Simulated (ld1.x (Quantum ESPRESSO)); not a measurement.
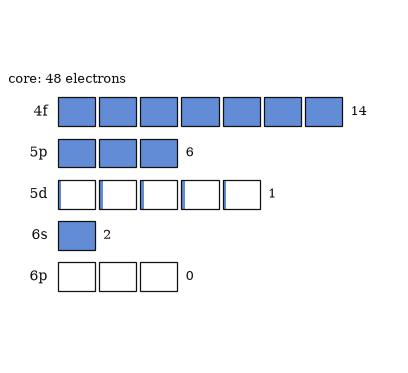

The valence shells of the reference configuration: a box for each of the 2l + 1 orbitals, shaded by the share of the shell that is filled, with the electron count at the right.

**Pseudopotential generation: Lu (part 1 of 2)**

System: lutetium (Lu, Z = 71), core [Kr] 4d10 5s2, reference valence 4f14 5p6 5d1 6s2 6p0, valence charge 23.
Method: PAW potential, PBE, scalar-relativistic, made with ld1.x (Quantum ESPRESSO) 7.5.

**Input file**
```
 &input
   title='Lu', zed=71., rel=1, dft='PBE', iswitch=3,
   config='[Xe] 4f14 5d1 6s2 6p0',
   nld=4, rlderiv=3.85, eminld=-4.0, emaxld=5.0, deld=0.02
 /
 &inputp
   pseudotype=3, lpaw=.true., tm=.true., lloc=-1, rcloc=2.25,
   nlcc=.true.,
   which_augfun='GAUSS', rmatch_augfun=0.90,
   file_pseudopw='Lu.UPF', file_wfcaegen='ae.wfc', file_wfcncgen='nc.wfc', file_beta='beta', file_chi='chi', file_wfcusgen='us.wfc'
 /
8
6S  1  0   2.00   0.00  2.60  3.55  0.0
6S  1  0   0.00   2.15  2.60  3.55  0.0
5P  2  1   6.00   0.00  2.30  2.60  0.0
6P  3  1   0.00   0.00  2.30  2.60  0.0
5D  3  2   1.00   0.00  2.35  2.80  0.0
5D  3  2   0.00   2.45  2.35  2.80  0.0
4F  4  3  14.00   0.00  0.80  1.00  0.0
4F  4  3   0.00  -0.40  0.80  1.00  0.0
 &test
   configts(1)='4f14 5p6 5d1 6s2 6p0'
 /
```

**Input of the test run**
```
 &input
   title='Lu', zed=71., rel=1, dft='PBE', iswitch=2,
   config='[Xe] 4f14 5d1 6s2 6p0'
 /
 &test
   file_pseudo='Lu.UPF', nconf=8,
   configts(1)='4f14 5p6 5d1 6s2 6p0',
   configts(2)='4f14 5p6 5d1 6s1 6p0',
   configts(3)='4f14 5p6 5d1 6s0 6p0',
   configts(4)='4f14 5p6 5d0 6s0 6p0',
   configts(5)='4f14 5p6 5d1 6s1 6p1',
   configts(6)='4f13 5p6 5d2 6s1 6p0',
   configts(7)='4f14 5p6 5d0 6s2 6p0',
   configts(8)='4f14 5p6 5d0 6s2 6p1'
 /
```

Hardware: 1 CPU thread, shared host.

Run as:
```bash
ld1.x < Lu.in > Lu.out
```

**Output**
```
     Program LD1 v.7.5
     --------------------------- All-electron run ----------------------------

     Lu
     scalar relativistic calculation

     atomic number is 71.00
     dft =PBE   lsd =0 sic =0 latt =0  beta=0.20 tr2=1.0E-14
     Exchange-correlation= PBE
                           (   1   4   3   4   0   0   0)
     mesh =1271 r(mesh) = 100.71756 a.u. xmin = -7.00 dx = 0.01250
     1 Ry =  13.60569312 eV, c = 137.03599908

     n l     nl                  e(Ry)          e(Ha)          e(eV)
     1 0     1S 1( 2.00)     -4648.5360     -2324.2680    -63246.5547
     2 0     2S 1( 2.00)      -791.2845      -395.6422    -10765.9736
     2 1     2P 1( 6.00)      -696.0548      -348.0274     -9470.3078
     3 0     3S 1( 2.00)      -179.3236       -89.6618     -2439.8215
     3 1     3P 1( 6.00)      -150.7516       -75.3758     -2051.0794
     4 0     4S 1( 2.00)       -35.6988       -17.8494      -485.7065
     4 1     4P 1( 6.00)       -26.3256       -13.1628      -358.1779
     3 2     3D 1(10.00)      -116.4756       -58.2378     -1584.7315
     5 0     5S 1( 2.00)        -4.4877        -2.2439       -61.0585
     5 1     5P 1( 6.00)        -2.3270        -1.1635       -31.6611
     4 2     4D 1(10.00)       -14.1055        -7.0527      -191.9148
     4 3     4F 1(14.00)        -0.7073        -0.3537        -9.6238
     5 2     5D 1( 1.00)        -0.1286        -0.0643        -1.7493
     6 0     6S 1( 2.00)        -0.3424        -0.1712        -4.6591
     6 1     6P 1( 0.00)        -0.0988        -0.0494        -1.3448

     final scf error:  8.2E-15 reached in  37 iterations

     Etot =  -29126.697659 Ry,  -14563.348830 Ha, -396288.910041 eV

     Ekin =   31830.985536 Ry,   15915.492768 Ha,  433082.621009 eV
     Encl =  -71781.075823 Ry,  -35890.537911 Ha, -976631.289684 eV
     Eh   =   11423.681959 Ry,    5711.840979 Ha,  155427.111063 eV
     Exc  =    -600.289331 Ry,    -300.144666 Ha,   -8167.352428 eV

     normalization and overlap integrals

     s(1S/1S) =  1.000000  <r> =   0.0193  <r2> =    0.0005  r(max) =   0.0121
     s(2S/2S) =  1.000000  <r> =   0.0818  <r2> =    0.0079  r(max) =   0.0689
     s(2P/2P) =  1.000000  <r> =   0.0729  <r2> =    0.0065  r(max) =   0.0564
     s(3S/3S) =  1.000000  <r> =   0.2126  <r2> =    0.0517  r(max) =   0.1969
     s(3P/3P) =  1.000000  <r> =   0.2123  <r2> =    0.0523  r(max) =   0.1920
     s(4S/4S) =  1.000000  <r> =   0.4779  <r2> =    0.2579  r(max) =   0.4437
     s(4P/4P) =  1.000000  <r> =   0.5078  <r2> =    0.2935  r(max) =   0.4664
     s(3D/3D) =  1.000000  <r> =   0.1925  <r2> =    0.0434  r(max) =   0.1572
     s(5S/5S) =  1.000000  <r> =   1.1711  <r2> =    1.5453  r(max) =   1.0380
     s(5P/5P) =  1.000000  <r> =   1.3946  <r2> =    2.2180  r(max) =   1.1910
     s(4D/4D) =  1.000000  <r> =   0.5475  <r2> =    0.3481  r(max) =   0.4782
     s(4F/4F) =  1.000000  <r> =   0.7246  <r2> =    0.7011  r(max) =   0.4664
     s(5D/5D) =  1.000000  <r> =   2.9304  <r2> =   11.0633  r(max) =   1.8447
     s(6S/6S) =  1.000000  <r> =   3.6444  <r2> =   15.1664  r(max) =   3.0797
     s(6P/6P) =  1.000000  <r> =   5.3952  <r2> =   33.9240  r(max) =   4.2623

     ------------------------ End of All-electron run ------------------------

     --------------------- Generating PAW atomic setup --------------------

      Generating local potential from pseudized AE potential:
      Matching radius rcloc =   2.2500

      Local pseudo, rcloc= 2.253 Estimated cut-off energy=     4.92 Ry

      Computing core charge for nlcc:

       r > 0.57 : true rho core
       r < 0.57 : rho core = a sin(br)/r    a= 101.89  b=   4.31

      Integrated core pseudo-charge :  22.48
      Wfc-us  6S rcutus= 3.534  Estimated cut-off energy=     3.74 Ry
      Wfc-us  6S rcutus= 3.534  Estimated cut-off energy=     9.16 Ry
      Wfc-us  5P rcutus= 2.618  Estimated cut-off energy=    12.78 Ry
      Wfc-us  6P rcutus= 2.618  Estimated cut-off energy=    24.01 Ry
      Wfc-us  5D rcutus= 2.822  Estimated cut-off energy=    14.28 Ry
      Wfc-us  5D rcutus= 2.822  Estimated cut-off energy=    13.18 Ry
      Wfc-us  4F rcutus= 1.012  Estimated cut-off energy=   154.52 Ry
      Wfc-us  4F rcutus= 1.012  Estimated cut-off energy=   157.09 Ry

     Required augmentation: GAUSS   radius:    0.900000
     Message from routine us2paw:
     GAUSS augmentation functions are ususally harder than BESSEL; use BESSEL instead unless you have discontinuity in local potential

     Estimated PAW energy =-1001.555028 Ryd

     The PAW screened D coefficients
     1.07011     0.47559     0.00000     0.00000     0.00000     0.00000
     0.00000     0.00000
     0.47559     0.45096     0.00000     0.00000     0.00000     0.00000
     0.00000     0.00000
     0.00000     0.00000    -1.48841     0.31730     0.00000     0.00000
     0.00000     0.00000
     0.00000     0.00000     0.31730    -0.02653     0.00000     0.00000
     0.00000     0.00000
     0.00000     0.00000     0.00000     0.00000    -0.13967     0.01039
     0.00000     0.00000
     0.00000     0.00000     0.00000     0.00000     0.01039     0.37026
     0.00000     0.00000
     0.00000     0.00000     0.00000     0.00000     0.00000     0.00000
    -9.88219    -5.35388
     0.00000     0.00000     0.00000     0.00000     0.00000     0.00000
    -5.35388    -2.90673

     The PAW descreened D coefficients (US)
    -7.26315    -1.70621     0.00000     0.00000     0.00000     0.00000
     0.00000     0.00000
    -1.70621     1.63158     0.00000     0.00000     0.00000     0.00000
     0.00000     0.00000
     0.00000     0.00000    12.19002    -5.22146     0.00000     0.00000
     0.00000     0.00000
     0.00000     0.00000    -5.22146    -6.61858     0.00000     0.00000
     0.00000     0.00000
     0.00000     0.00000     0.00000     0.00000     3.97476     5.47983
     0.00000     0.00000
     0.00000     0.00000     0.00000     0.00000     5.47983     4.62249
     0.00000     0.00000
     0.00000     0.00000     0.00000     0.00000     0.00000     0.00000
    -2.70832    -1.32953
     0.00000     0.00000     0.00000     0.00000     0.00000     0.00000
    -1.32953    -0.64867

     ------------------- End of pseudopotential generation -------------------

     --------------------------- All-electron run ----------------------------

     Lu
     scalar relativistic calculation

     atomic number is 71.00
     dft = SLA  PW   PBX  PBC   lsd =0 sic =0 latt =0  beta=0.20 tr2=1.0E-14
     Exchange-correlation=  SLA  PW   PBX  PBC
                           (   1   4   3   4   0   0   0)
     mesh =1271 r(mesh) = 100.71756 a.u. xmin = -7.00 dx = 0.01250
     1 Ry =  13.60569312 eV, c = 137.03599908

     n l     nl                  e(Ry)          e(Ha)          e(eV)
     1 0     1S 1( 2.00)     -4648.5360     -2324.2680    -63246.5547
     2 0     2S 1( 2.00)      -791.2845      -395.6422    -10765.9736
     2 1     2P 1( 6.00)      -696.0548      -348.0274     -9470.3078
     3 0     3S 1( 2.00)      -179.3236       -89.6618     -2439.8215
     3 1     3P 1( 6.00)      -150.7516       -75.3758     -2051.0794
     4 0     4S 1( 2.00)       -35.6988       -17.8494      -485.7065
     4 1     4P 1( 6.00)       -26.3256       -13.1628      -358.1779
     3 2     3D 1(10.00)      -116.4756       -58.2378     -1584.7315
     5 0     5S 1( 2.00)        -4.4877        -2.2439       -61.0585
     5 1     5P 1( 6.00)        -2.3270        -1.1635       -31.6611
     4 2     4D 1(10.00)       -14.1055        -7.0527      -191.9148
     4 3     4F 1(14.00)        -0.7073        -0.3537        -9.6238
     5 2     5D 1( 1.00)        -0.1286        -0.0643        -1.7493
     6 0     6S 1( 2.00)        -0.3424        -0.1712        -4.6591
     6 1     6P 1( 0.00)        -0.0988        -0.0494        -1.3448

     final scf error:  8.2E-15 reached in  37 iterations

     Etot =  -29126.697659 Ry,  -14563.348830 Ha, -396288.910041 eV

     Ekin =   31830.985536 Ry,   15915.492768 Ha,  433082.621009 eV
     Encl =  -71781.075823 Ry,  -35890.537911 Ha, -976631.289684 eV
     Eh   =   11423.681959 Ry,    5711.840979 Ha,  155427.111063 eV
     Exc  =    -600.289331 Ry,    -300.144666 Ha,   -8167.352428 eV

     normalization and overlap integrals

     s(1S/1S) =  1.000000  <r> =   0.0193  <r2> =    0.0005  r(max) =   0.0121
     s(2S/2S) =  1.000000  <r> =   0.0818  <r2> =    0.0079  r(max) =   0.0689
     s(2P/2P) =  1.000000  <r> =   0.0729  <r2> =    0.0065  r(max) =   0.0564
     s(3S/3S) =  1.000000  <r> =   0.2126  <r2> =    0.0517  r(max) =   0.1969
     s(3P/3P) =  1.000000  <r> =   0.2123  <r2> =    0.0523  r(max) =   0.1920
     s(4S/4S) =  1.000000  <r> =   0.4779  <r2> =    0.2579  r(max) =   0.4437
     s(4P/4P) =  1.000000  <r> =   0.5078  <r2> =    0.2935  r(max) =   0.4664
     s(3D/3D) =  1.000000  <r> =   0.1925  <r2> =    0.0434  r(max) =   0.1572
     s(5S/5S) =  1.000000  <r> =   1.1711  <r2> =    1.5453  r(max) =   1.0380
     s(5P/5P) =  1.000000  <r> =   1.3946  <r2> =    2.2180  r(max) =   1.1910
     s(4D/4D) =  1.000000  <r> =   0.5475  <r2> =    0.3481  r(max) =   0.4782
     s(4F/4F) =  1.000000  <r> =   0.7246  <r2> =    0.7011  r(max) =   0.4664
     s(5D/5D) =  1.000000  <r> =   2.9304  <r2> =   11.0633  r(max) =   1.8447
     s(6S/6S) =  1.000000  <r> =   3.6444  <r2> =   15.1664  r(max) =   3.0797
     s(6P/6P) =  1.000000  <r> =   5.3952  <r2> =   33.9240  r(max) =   4.2623

     ------------------------ End of All-electron run ------------------------

     Computing logarithmic derivative in   3.83278
     Computing logarithmic derivative in   3.83278
     Computing the partial wave expansion
     R is outside the sphere for l=    0 j= 0.00
     R is outside the sphere for l=    0 j= 0.00
     R is outside the sphere for l=    1 j= 0.00
     R is outside the sphere for l=    1 j= 0.00
     R is outside the sphere for l=    2 j= 0.00
     R is outside the sphere for l=    2 j= 0.00
     R is outside the sphere for l=    3 j= 0.00
     R is outside the sphere for l=    3 j= 0.00

     ---------------------- Testing the pseudopotential ----------------------

     Lu
     scalar relativistic calculation

     atomic number is 71.00   valence charge is 23.00
     dft = SLA  PW   PBX  PBC   lsd =0 sic =0 latt =0  beta=0.20 tr2=1.0E-14
     mesh =1271 r(mesh) = 100.71756 xmin = -7.00 dx = 0.01250

     n l     nl             e AE (Ry)        e PS (Ry)    De AE-PS (Ry)
     4 3     4F   1(14.00)       -0.70733       -0.70735        0.00002
     2 1     5P   1( 6.00)       -2.32704       -2.32706        0.00001
     3 2     5D   1( 1.00)       -0.12857       -0.12857        0.00000
     1 0     6S   1( 2.00)       -0.34244       -0.34244        0.00000
     3 1     6P   1( 0.00)       -0.09884       -0.09884        0.00000

     eps = 4.9E-15  iter = 10

     Etot =  -29126.697659 Ry,  -14563.348830 Ha, -396288.910041 eV
     Etotps = -1001.555035 Ry,    -500.777518 Ha,  -13626.850454 eV

     Ekin =     929.559276 Ry,     464.779638 Ha,   12647.298245 eV
     Encl =   -1785.611671 Ry,    -892.805835 Ha,  -24294.484428 eV
     Ehrt =     454.786661 Ry,     227.393330 Ha,    6187.687744 eV
     Ecxc =    -600.289301 Ry,    -300.144651 Ha,   -8167.352015 eV
     (Ecc =     -77.222225 Ry,     -38.611112 Ha,   -1050.661891 eV)

     ---------------------- End of pseudopotential test ----------------------
```

**Output of the test run (extracts)**
```
     ---------------------- Testing the pseudopotential ----------------------

     Lu
     scalar relativistic calculation

     atomic number is 71.00   valence charge is 23.00
     dft =SLA  PW   PBX  PBC   lsd =0 sic =0 latt =0  beta=0.20 tr2=1.0E-14
     mesh =1271 r(mesh) = 100.71756 xmin = -7.00 dx = 0.01250

     n l     nl             e AE (Ry)        e PS (Ry)    De AE-PS (Ry)
     4 3     4F   1(14.00)       -0.70733       -0.70735        0.00002
     2 1     5P   1( 6.00)       -2.32704       -2.32706        0.00001
     3 2     5D   1( 1.00)       -0.12857       -0.12857        0.00000
     1 0     6S   1( 2.00)       -0.34244       -0.34244        0.00000
     3 1     6P   1( 0.00)       -0.09884       -0.09884        0.00000

     eps = 6.7E-15  iter =  8

     Etot =  -29126.697659 Ry,  -14563.348830 Ha, -396288.910041 eV
     Etotps = -1001.555035 Ry,    -500.777518 Ha,  -13626.850453 eV

     Ekin =     929.559276 Ry,     464.779638 Ha,   12647.298242 eV
     Encl =   -1785.611670 Ry,    -892.805835 Ha,  -24294.484423 eV
     Ehrt =     454.786661 Ry,     227.393330 Ha,    6187.687743 eV
     Ecxc =    -600.289301 Ry,    -300.144651 Ha,   -8167.352015 eV
     (Ecc =     -77.222225 Ry,     -38.611112 Ha,   -1050.661891 eV)

     ---------------------- End of pseudopotential test ----------------------

     ---------------------- Testing the pseudopotential ----------------------

     Lu
     scalar relativistic calculation

     atomic number is 71.00   valence charge is 23.00
     dft =SLA  PW   PBX  PBC   lsd =0 sic =0 latt =0  beta=0.20 tr2=1.0E-14
     mesh =1271 r(mesh) = 100.71756 xmin = -7.00 dx = 0.01250

     n l     nl             e AE (Ry)        e PS (Ry)    De AE-PS (Ry)
     4 3     4F   1(14.00)       -1.20018       -1.17199       -0.02819  !
     2 1     5P   1( 6.00)       -2.82057       -2.82565        0.00508  !
     3 2     5D   1( 1.00)       -0.57837       -0.58538        0.00700  !
     1 0     6S   1( 1.00)       -0.75043       -0.72141       -0.02902  !
     3 1     6P   1( 0.00)       -0.44222       -0.43329       -0.00893  !

     eps = 2.7E-16  iter = 37

     Etot =  -29126.156336 Ry,  -14563.078168 Ha, -396281.544964 eV
     Etotps = -1001.023932 Ry,    -500.511966 Ha,  -13619.624426 eV
     dEtot_ae =       0.541323 Ry
     dEtot_ps =       0.531103 Ry,   Delta E=       0.010220 Ry

     Ekin =     933.523888 Ry,     466.761944 Ha,   12701.239536 eV
     Encl =   -1778.649236 Ry,    -889.324618 Ha,  -24199.755678 eV
     Ehrt =     444.189981 Ry,     222.094990 Ha,    6043.512568 eV
     Ecxc =    -600.088564 Ry,    -300.044282 Ha,   -8164.620853 eV
     (Ecc =     -77.222225 Ry,     -38.611112 Ha,   -1050.661891 eV)

     ---------------------- End of pseudopotential test ----------------------
```

(Continued in part 2.) Outcome of the run: generated, but the overlap operator is not positive, so unusable.

Timing: the calculation behind this needed 4.9 s (wall time) on one thread (processor not recorded).
